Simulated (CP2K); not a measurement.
# CH2NOP (SMILES O=C=NP), run twice

Aim: a single-point energy of CH2NOP at IPEA1-xTB.

The results are computed with CP2K 2026.2.

7 further runs of the same task are left out: 4 that didn't finish, 3 set aside as unsound or not needed.

## 1. The system as given

The species is CH2NOP (6 atoms), meant as a singlet with charge 0. As SMILES, `O=C=NP`. Geometry: relaxed at PBE0-D4/def2-TZVP. This is one conformer, not always the lowest.

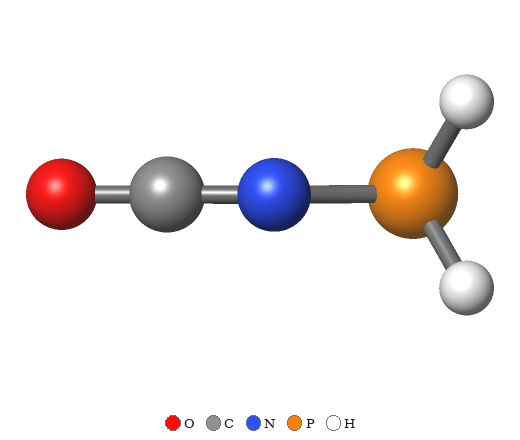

The structure, seen from a chosen angle (oxygen red, carbon grey, nitrogen blue, phosphorus orange, hydrogen white).

## 2. First attempt

job.inp

```
&GLOBAL
 PROJECT job
 RUN_TYPE ENERGY
 PRINT_LEVEL MEDIUM
&END GLOBAL

&FORCE_EVAL
 METHOD Quickstep
 &DFT
  &QUICKSTEP
   METHOD XTB
   EPS_DEFAULT 1.0E-10
   &XTB
    GFN_TYPE TBLITE
    &TBLITE
     METHOD IPEA1
    &END TBLITE
    CHECK_ATOMIC_CHARGES F
   &END XTB
  &END QS
  &POISSON
   PERIODIC NONE
   POISSON_SOLVER ANALYTIC
  &END POISSON
  &SCF
   SCF_GUESS ATOMIC
   EPS_SCF 1.0E-07
   MAX_SCF 150
   ADDED_MOS 2
   &DIAGONALIZATION
    ALGORITHM STANDARD
   &END DIAGONALIZATION
   &MIXING
    METHOD DIRECT_P_MIXING
    ALPHA 0.4
   &END MIXING
   &SMEAR ON
    METHOD FERMI_DIRAC
    ELECTRONIC_TEMPERATURE [K] 300
   &END SMEAR
  &END SCF
  &PRINT
   &MOMENTS
    PERIODIC F
    REFERENCE COM
    MAX_MOMENT 1
   &END MOMENTS
   &MO ON
    ENERGIES T
    OCCUPATION_NUMBERS T
    NDIGITS 6
    &EACH
     QS_SCF 0
    &END EACH
    ADD_LAST NUMERIC
   &END MO
   &HIRSHFELD OFF
   &END HIRSHFELD
  &END PRINT
 &END DFT
 &SUBSYS
  &CELL
   ABC 18.3 20 19
   PERIODIC NONE
  &END CELL
  &COORD
   O      1.232700    -2.074000     1.254800
   C      0.766600    -1.160300     0.703100
   N      0.376900    -0.185900     0.124400
   P     -1.036600     0.580400    -0.432400
   H     -0.568100     0.890800    -1.738100
   H     -0.729500     1.884900     0.042000
  &END COORD
  &TOPOLOGY
   &CENTER_COORDINATES
   &END CENTER_COORDINATES
  &END TOPOLOGY
 &END SUBSYS
&END FORCE_EVAL
```

Command:

```bash
$ OMP_NUM_THREADS=1 cp2k.psmp -i job.inp -o job.out
```

The log of the run:

```text
Possible matches for unknown subsection

 QUICKSTEP

   keyword UKS in section %__ROOT__%FORCE_EVAL%DFT score:  104
   keyword MULTIP in section %__ROOT__%FORCE_EVAL%DFT score:  104
   keyword ROKS in section %__ROOT__%FORCE_EVAL%DFT score:  103
   enum MULLIKEN in section %__ROOT__%FORCE_EVAL%DFT for keyword PLUS_U_METHOD score:  103
   keyword SUBCELLS in section %__ROOT__%FORCE_EVAL%DFT score:  103

 *******************************************************************************
 *   ___                                                                       *
 *  /   \                                                                      *
 * [ABORT]                                                                     *
 *  \___/               unknown subsection QUICKSTEP of section DFT            *
 *    |                                                                        *
 *  O/|                                                                        *
 * /| |                                                                        *
 * / \                                               input/input_parsing.F:192 *
 *******************************************************************************

 ===== Routine Calling Stack =====

            4 section_vals_parse
            3 section_vals_parse
            2 section_vals_parse
            1 read_input

Program received signal SIGABRT: Process abort signal.

Backtrace for this error:
#0  0x44509911f957 in ???
#1  0x4450b99d4cac in __pthread_kill_implementation
#2  0x4450b997bfb7 in raise
#3  0x4450b9965d37 in abort
#4  0x4450997f2d83 in ???
#5  0x4450997f4297 in ???
#6  0x445099963e77 in ???
#7  0x4450999638f7 in ???
#8  0x4450999638f7 in ???
#9  0x445099239807 in ???
#10  0x445099aa4e8b in ???
#11  0x445099aa9d0b in ???
#12  0x4450991c0db3 in ???
#13  0x4450991bef13 in ???
#14  0x4450b9966573 in __libc_start_call_main
#15  0x4450b9966657 in __libc_start_main_impl
#16  0x4450991bf06f in ???
#17  0xffffffffffffffff in ???
```

Wall time 0.49 s (1 thread of Arm Neoverse N1, shared host); peak memory 0.13 GiB.

## 3. Reading the log

The program refused the input.

The log says `\___/               unknown subsection QUICKSTEP of section DFT`. The fault: unknown section.

## 4. Try two

job.inp, as its differences from that of step 2:

```diff
@@ -5,7 +5,9 @@
 &END GLOBAL
-
 &FORCE_EVAL
- METHOD Quickstep
+ METHOD QS
  &DFT
-  &QUICKSTEP
+  CHARGE 0
+  MULTIPLICITY 1
+  ! Quickstep
+  &QS
    METHOD XTB
@@ -41,2 +43,3 @@
   &END SCF
+  ! extra output
   &PRINT
@@ -60,5 +63,7 @@
  &END DFT
+ ! atoms, cell and kinds
  &SUBSYS
+  ! vacuum box
   &CELL
-   ABC 18.3 20 19
+   ABC [angstrom] 18.3 20 19
    PERIODIC NONE
```

Command:

```bash
$ OMP_NUM_THREADS=1 cp2k.psmp job.inp > job.out
```

The log of the run:

```text
CP2K| version string:                                       CP2K version 2026.2
[...]
 GLOBAL| Method name                                                        CP2K
[...]
 GLOBAL| Run type                                                         ENERGY
[...]
                             - Atoms:                                          6
[...]
                             - Spherical basis functions:                     28
[...]
 Number of electrons:                                                         22
[...]
  *** SCF run converged in    20 steps ***
[...]
  Fermi energy:                                                -0.31734885363036
[...]
 TB_DIPOLE| Moment [Debye]         -1.13421584       1.28953763      -0.82305540
 TB_DIPOLE| Derivative [a.u.]       0.00000000       0.00000000       0.00000000
[...]
 ENERGY| Total FORCE_EVAL ( QS ) energy [hartree]            -14.607880733230296
[...]
```

It took 0.47 s on 1 thread of Arm Neoverse N1, shared host; peak memory 0.14 GiB.

## 5. Summary of results

Level: IPEA1-xTB.

| quantity | value |
| --- | --- |
| total energy | -14.60788 Eh |
| dipole moment (from atomic charges alone) | 1.90 D |
| HOMO energy | -11.91 eV |
| LUMO energy | -7.74 eV |
| HOMO–LUMO gap | 4.17 eV |

**Reading.** The dipole comes from point charges on the atoms alone, without atomic dipoles, so it is partial.
